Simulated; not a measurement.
# CH4FSi (charge +1): molecular dynamics, part 2 of 2

Aim: follow the molecule's vibrations and see whether its bonds hold. The start is relaxed first. Runs: 166 steps of 0.5 fs at constant energy, with velocities drawn for 500 K; 166 steps of 1 fs under a Langevin thermostat at 400 K; 166 steps of 0.5 fs under a Langevin thermostat at 700 K. SMILES of the start: FC[SiH2+].

RKS revPBE-D4/6-31G*. The steps go on from the part before.

## 10. Snapshots as a file

Positions (Å) and forces (eV/Å):

```xyz
7
time_fs=21.0 T=279 dE=0.1416
F    -1.918    0.147   -0.043    0.578    0.059    0.387
C    -0.639   -0.099   -0.530   -1.253   -1.083    0.713
Si    0.813    0.228    0.651   -0.091   -0.552   -0.517
H    -0.674   -1.101   -1.034    0.548    0.332    0.251
H    -0.465    0.634   -1.296    0.494    0.907   -1.292
H     0.624    0.980    1.901   -0.004    0.181    0.323
H     2.191   -0.180    0.187   -0.273    0.157    0.135
7
time_fs=42.0 T=309 dE=0.1380
F    -1.943    0.039   -0.071    0.356    0.149    0.279
C    -0.652    0.074   -0.581   -1.323   -0.314    0.690
Si    0.741    0.230    0.671    0.764    0.348   -0.112
H    -0.492   -0.872   -1.114    0.298   -0.118   -0.604
H    -0.599    0.952   -1.250    0.450    0.071   -0.466
H     0.696    0.855    2.028   -0.172   -0.182   -0.012
H     2.110   -0.116    0.117   -0.373    0.045    0.225
7
time_fs=62.0 T=204 dE=0.1545
F    -1.937   -0.076   -0.107    0.302    0.156    0.002
C    -0.696    0.122   -0.665    0.216    1.428    0.009
Si    0.697    0.256    0.646   -1.357   -0.163    0.271
H    -0.425   -0.723   -1.323   -0.029    0.150   -0.445
H    -0.640    1.164   -1.223   -0.154   -1.622    0.378
H     0.375    0.487    2.074   -0.030    0.093    0.147
H     2.076    0.027    0.304    1.052   -0.043   -0.361
7
time_fs=83.0 T=240 dE=0.1866
F    -1.888   -0.207   -0.182   -0.903   -0.172    0.296
C    -0.724    0.153   -0.765    0.745    1.461   -0.467
Si    0.594    0.233    0.642    1.105    0.387   -0.121
H    -0.400   -0.602   -1.510    0.037    0.103   -0.229
H    -0.811    1.210   -1.295    0.263   -1.553    0.701
H     0.114    0.200    2.080    0.149   -0.058   -0.420
H     2.155    0.386    0.370   -1.395   -0.169    0.240
7
time_fs=104.0 T=305 dE=0.1942
F    -1.875   -0.333   -0.261    0.577    0.017   -0.736
C    -0.674    0.128   -0.818   -0.460    0.878    0.374
Si    0.530    0.234    0.599   -1.433   -0.668   -0.542
H    -0.301   -0.379   -1.732   -0.305   -0.376    0.084
H    -0.788    1.211   -1.145   -0.105   -0.381    0.057
H    -0.048   -0.104    1.882   -0.080   -0.076    0.855
H     1.859    0.641    0.382    1.806    0.607   -0.093
7
time_fs=124.0 T=331 dE=0.2832
F    -1.860   -0.471   -0.378    0.141    0.111   -0.305
C    -0.725    0.159   -0.845    0.804   -2.537    0.405
Si    0.524    0.247    0.553    0.497    0.599    1.005
H    -0.261   -0.313   -1.755   -0.049   -0.774    0.415
H    -0.895    1.067   -1.314   -0.878    2.999   -0.541
H     0.198   -0.318    1.935    0.034    0.043   -0.719
H     1.826    1.060    0.528   -0.547   -0.440   -0.261
7
time_fs=145.0 T=603 dE=0.1696
F    -1.809   -0.615   -0.458   -0.667   -0.573    0.122
C    -0.782    0.158   -0.889    0.862    0.031   -1.021
Si    0.473    0.309    0.514    0.359   -0.139   -0.907
H    -0.343   -0.201   -1.893    0.089   -0.215    1.053
H    -1.113    1.136   -1.237   -0.495    0.899    0.196
H     0.487   -0.815    1.483    0.002    0.142    0.302
H     1.517    1.391    0.450   -0.150   -0.146    0.255
7
time_fs=166.0 T=590 dE=0.1348
F    -1.760   -0.774   -0.536   -0.212    0.054    0.377
C    -0.855    0.198   -0.903   -0.280    0.226   -1.664
Si    0.455    0.352    0.429   -0.120    0.181    0.455
H    -0.377   -0.174   -1.877   -0.106    0.662    0.639
H    -1.364    1.208   -1.147    0.537   -1.074    0.370
H     0.713   -0.740    1.392   -0.019   -0.287   -0.010
H     1.135    1.627    0.748    0.201    0.238   -0.167
```

Reading of run 2. Against a set 400 K the second half averages 375 K with a spread of 96 K. The bonds all hold.

## 11. Run 3

166 steps of 0.5 fs under a Langevin thermostat at 700 K, from the relaxed start.

input.yaml

```yaml
crystal:
  periodic: [false, false, false]
  atoms:
    - { symbol: F, position_ang: [-1.82819, 0.222729, 0.014305] }
    - { symbol: C, position_ang: [-0.643571, -0.233077, -0.512501] }
    - { symbol: Si, position_ang: [0.809276, 0.26167, 0.592101] }
    - { symbol: H, position_ang: [-0.648018, -1.343053, -0.624211] }
    - { symbol: H, position_ang: [-0.470403, 0.173397, -1.536867] }
    - { symbol: H, position_ang: [0.576539, 1.043239, 1.838123] }
    - { symbol: H, position_ang: [2.204376, -0.124905, 0.22905] }
total_charge: 1
basis:
  gaussian: { orbitals: "6-31G*" }
hamiltonian:
  xc: revpbe
  dispersion: d4
md:
  timestep: 0.5
  n_steps: 166
  ensemble: nvt_langevin
  temperature: 700.0
  initial_velocities: maxwell_boltzmann
  seed: 881372
  friction: 0.005
scf:
  lower_state_search: "off"
```

Command:

```console
> dft run input.yaml --threads 1 --pin off --max-ram 2048MiB --backend cpu --events-out ev --progress --plain --runs-dir out
```

Standard output, cut to the lines that bear on the results:

```text
Warning: RAYON_NUM_THREADS=1 ignored (pool sized by the plan → 1); use --threads N
[...]
Functional definition: revPBE
[...]
677 factors; their error is unknown
[...]
mean field -11683.44834438 eV, -429.3588073304 hartree, gradient 1.8e-6 eV, S^2 0.000000; 0 other end points of the search recorded, 0 dependent functions left out
[...]
reference -11683.44837905 eV, -429.3588086042 hartree; 16, 16 occupied and 41, 41 virtual orbitals, 677 factors
md step     0: t =     0.00 fs  T =   600.0 K  F+E_penalty+E_count = -11683.71196692 eV  E_kin = 0.542892 eV  (16 SCF iters)
[...]
md step    21: t =    10.50 fs  T =   246.2 K  F+E_penalty+E_count = -11683.45018358 eV  E_kin = 0.222733 eV  (20 SCF iters, 3 dispersion substeps)
[...]
md step    42: t =    21.00 fs  T =   244.1 K  F+E_penalty+E_count = -11683.48228320 eV  E_kin = 0.220847 eV  (21 SCF iters, 3 dispersion substeps)
[...]
md step    63: t =    31.50 fs  T =   315.2 K  F+E_penalty+E_count = -11683.47736585 eV  E_kin = 0.285160 eV  (20 SCF iters, 3 dispersion substeps)
[...]
md step    82: t =    41.00 fs  T =   601.6 K  F+E_penalty+E_count = -11683.60087912 eV  E_kin = 0.544297 eV  (19 SCF iters, 3 dispersion substeps)
md step    83: t =    41.50 fs  T =   574.2 K  F+E_penalty+E_count = -11683.59265070 eV  E_kin = 0.519547 eV  (20 SCF iters, 3 dispersion substeps)
```

## 12. More of the same log: dynamics from the start

The log, continued, cut to the lines that bear on the results:

```text
md step    84: t =    42.00 fs  T =   563.6 K  F+E_penalty+E_count = -11683.58097281 eV  E_kin = 0.509966 eV  (20 SCF iters, 3 dispersion substeps)
[...]
md step   104: t =    52.00 fs  T =   517.9 K  F+E_penalty+E_count = -11683.52321822 eV  E_kin = 0.468570 eV  (19 SCF iters, 3 dispersion substeps)
[...]
md step   124: t =    62.00 fs  T =   375.5 K  F+E_penalty+E_count = -11683.41728416 eV  E_kin = 0.339764 eV  (20 SCF iters, 3 dispersion substeps)
[...]
md step   144: t =    72.00 fs  T =   572.3 K  F+E_penalty+E_count = -11683.55180611 eV  E_kin = 0.517864 eV  (19 SCF iters, 3 dispersion substeps)
[...]
md step   164: t =    82.00 fs  T =   727.8 K  F+E_penalty+E_count = -11683.51643850 eV  E_kin = 0.658549 eV  (19 SCF iters, 3 dispersion substeps)
[...]
Total energy: -11683.48863901 eV, -429.3602881306 hartree
Atom 0 at    -1.795216     0.114324     0.477332 Å, force    -0.017188    -0.472205     0.291282 eV/Å
Atom 1 at    -0.803050     0.290624    -0.462665 Å, force    -0.001453    -1.209933     0.684724 eV/Å
Atom 2 at     0.907602     0.075880     0.310530 Å, force    -0.450933     0.191952    -1.366998 eV/Å
Atom 3 at    -0.846563    -0.506633    -1.265111 Å, force    -0.155491     0.472986     0.093492 eV/Å
Atom 4 at    -0.973814     1.265137    -0.856263 Å, force     0.152164     1.276824    -1.240474 eV/Å
Atom 5 at     0.813840    -0.251940     1.714393 Å, force     0.502399    -0.233462     0.952883 eV/Å
Atom 6 at     2.066254     0.081592    -0.665951 Å, force    -0.029498    -0.026163     0.585091 eV/Å
Dipole moment:     1.018380     0.018579    -0.177547 e Å
Checks for a lower state left out: stability, starts, cluster_reference, orbital_swaps, neighbouring_geometries, increment
```

It took 2.4 min on 1 thread of Arm Neoverse V1, shared host; peak memory 0.08 GiB.

## 13. Frames and traces

The trajectory, every 9 steps (energies from step 0):

```tsv
time (fs)	T (K)	potential energy change (meV/atom)
0.0	600	0.0
4.5	302	30.1
9.0	170	47.6
13.5	314	29.4
18.0	305	21.9
22.5	306	29.5
27.0	365	25.0
31.5	315	33.5
36.0	307	30.3
40.5	568	15.4
45.0	471	27.9
49.5	334	47.0
54.0	521	31.6
58.5	558	18.0
63.0	402	35.7
67.5	403	38.8
72.0	572	22.9
76.5	627	31.2
81.0	685	28.7
83.0	696	31.9
```

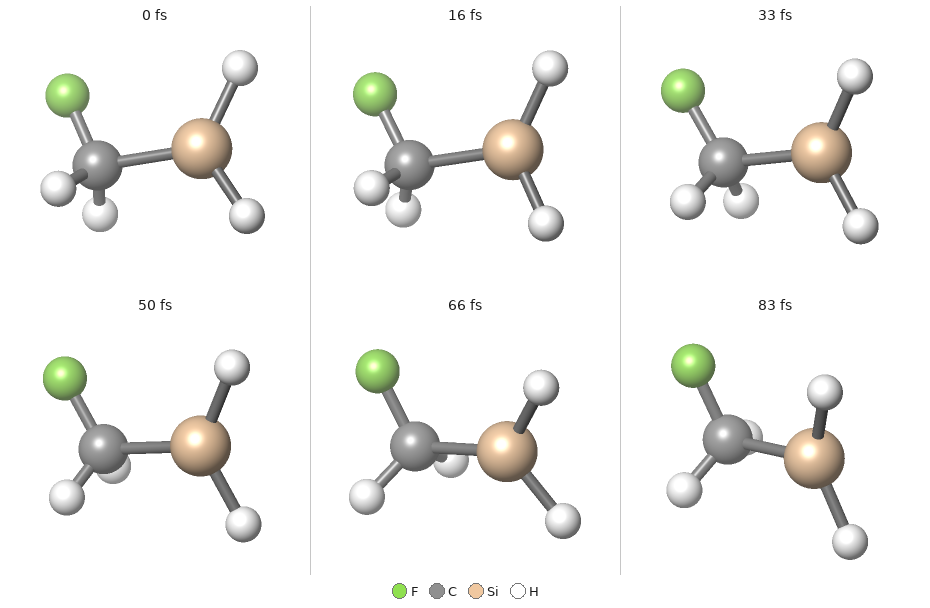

The system at six times, viewed from a chosen angle. Sticks join atoms within a bonding distance in each frame.

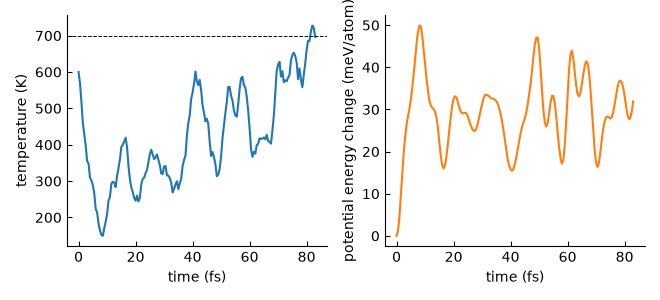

Time series of the run, each on its own scale. The dashed line is the set temperature.

## 14. Frames from the trajectory

Positions (Å) and forces (eV/Å):

```xyz
7
time_fs=10.5 T=246 dE=0.2618
F    -1.871    0.210    0.029    0.860   -0.044   -0.992
C    -0.670   -0.163   -0.586    0.600   -0.393    1.679
Si    0.843    0.253    0.613   -1.380   -0.328   -1.751
H    -0.595   -1.298   -0.588   -0.152    0.471   -0.230
H    -0.451    0.182   -1.632   -0.582    0.111    0.398
H     0.542    0.905    1.902    0.338    0.046    0.377
H     2.100   -0.254   -0.015    0.316    0.137    0.519
7
time_fs=21.0 T=244 dE=0.2297
F    -1.875    0.177    0.033   -1.228    0.420    1.243
C    -0.686   -0.087   -0.515    0.079   -1.261   -1.660
Si    0.822    0.245    0.593    0.668   -0.381    0.078
H    -0.637   -1.243   -0.716    0.373    1.072    0.289
H    -0.743    0.348   -1.560    0.951   -0.126    0.506
H     0.794    0.666    2.046   -0.275    0.006   -0.431
H     2.191   -0.266    0.149   -0.569    0.271   -0.025
7
time_fs=31.0 T=316 dE=0.2340
F    -1.920    0.158    0.094    1.186   -0.145   -0.606
C    -0.680   -0.042   -0.504   -0.058   -0.081   -0.903
Si    0.822    0.227    0.566    0.162   -0.528    1.159
H    -0.501   -1.147   -0.838   -0.471    1.134    0.219
H    -0.470    0.619   -1.429   -0.760   -0.765    0.634
H     0.837    0.440    2.039   -0.262    0.291    0.027
H     2.156   -0.222    0.119    0.202    0.093   -0.530
7
time_fs=41.5 T=574 dE=0.1193
F    -1.916    0.148    0.139    0.604    0.081   -0.119
C    -0.704    0.038   -0.510   -0.046    0.320   -1.165
Si    0.855    0.211    0.561   -0.823   -0.382   -0.793
H    -0.647   -0.957   -1.067    0.071    0.548    0.381
H    -0.596    0.823   -1.374   -0.232   -0.816    1.015
H     0.710    0.401    2.010    0.258    0.135    0.420
H     2.108    0.019   -0.225    0.169    0.114    0.261
7
time_fs=52.0 T=518 dE=0.1887
F    -1.889    0.158    0.192   -0.812   -0.537    0.795
C    -0.751    0.121   -0.524    0.658    1.069   -0.462
Si    0.875    0.177    0.531   -0.992    0.727   -0.715
H    -0.669   -0.723   -1.228   -0.196   -0.434   -0.112
H    -0.821    1.040   -1.204    0.859   -0.450    0.350
H     0.838    0.403    2.011    0.181   -0.210   -0.110
H     2.069    0.350   -0.342    0.302   -0.166    0.254
7
time_fs=62.0 T=376 dE=0.2947
F    -1.888    0.144    0.300    0.932    0.440   -0.662
C    -0.761    0.182   -0.538   -0.329   -0.032    3.254
Si    0.872    0.153    0.464    0.245   -0.123    0.945
H    -0.814   -0.638   -1.194    0.038   -1.179   -1.746
H    -0.551    1.145   -0.984   -0.572    0.983   -0.976
H     1.069    0.196    1.971   -0.408   -0.069   -0.431
H     2.168    0.390   -0.213    0.094   -0.019   -0.384
7
time_fs=72.5 T=577 dE=0.1780
F    -1.843    0.130    0.372   -0.201   -0.299    0.251
C    -0.786    0.195   -0.483    0.156    0.323    0.498
Si    0.876    0.122    0.383    0.548   -0.387    0.450
H    -0.894   -0.395   -1.382   -0.021   -1.403   -0.517
H    -0.786    1.146   -0.995    0.132    1.616   -0.248
H     0.977   -0.075    1.881   -0.182    0.121   -0.419
H     2.204    0.285   -0.323   -0.431    0.029   -0.015
7
time_fs=83.0 T=696 dE=0.2234
F    -1.795    0.114    0.477   -0.017   -0.472    0.291
C    -0.803    0.291   -0.463   -0.002   -1.210    0.685
Si    0.908    0.076    0.310   -0.451    0.192   -1.367
H    -0.847   -0.507   -1.265   -0.155    0.473    0.093
H    -0.974    1.265   -0.856    0.152    1.277   -1.240
H     0.814   -0.252    1.714    0.502   -0.234    0.953
H     2.066    0.082   -0.666   -0.029   -0.026    0.585
```

Reading of run 3. Against a set 700 K the second half averages 515 K with a spread of 105 K. The bonding pattern survives the run.

## 15. Results

What follows sums up all 2 parts.

```
                                 quantity                                    value
                  relaxation of the start                  5 moves, 0.115 eV lower
                            run 1: length                      166 steps of 0.5 fs
  run 1: temperature, first and last step                            500 and 362 K
          run 1: temperature, second half            mean 250 K, from 181 to 362 K
     run 1: potential energy, second half  +23 meV/atom from this run's first step
run 1: largest change of the total energy                            0.16 meV/atom
            run 1: bonds formed or broken                                        0
                            run 2: length                        166 steps of 1 fs
  run 2: temperature, first and last step                            343 and 590 K
          run 2: temperature, second half            mean 375 K, from 196 to 603 K
     run 2: potential energy, second half  +31 meV/atom from this run's first step
            run 2: bonds formed or broken                                        0
                            run 3: length                      166 steps of 0.5 fs
  run 3: temperature, first and last step                            600 and 696 K
          run 3: temperature, second half            mean 515 K, from 314 to 728 K
     run 3: potential energy, second half  +31 meV/atom from this run's first step
            run 3: bonds formed or broken                                        0
```

What this shows: Mean temperatures of the second halves: 250 K, 375 K, 515 K. No bond formed or broke in any run. A run of 83 fs with 7 atoms shows the motion but fixes no equilibrium value. The nuclei move classically, without zero-point motion, which matters most for hydrogen.
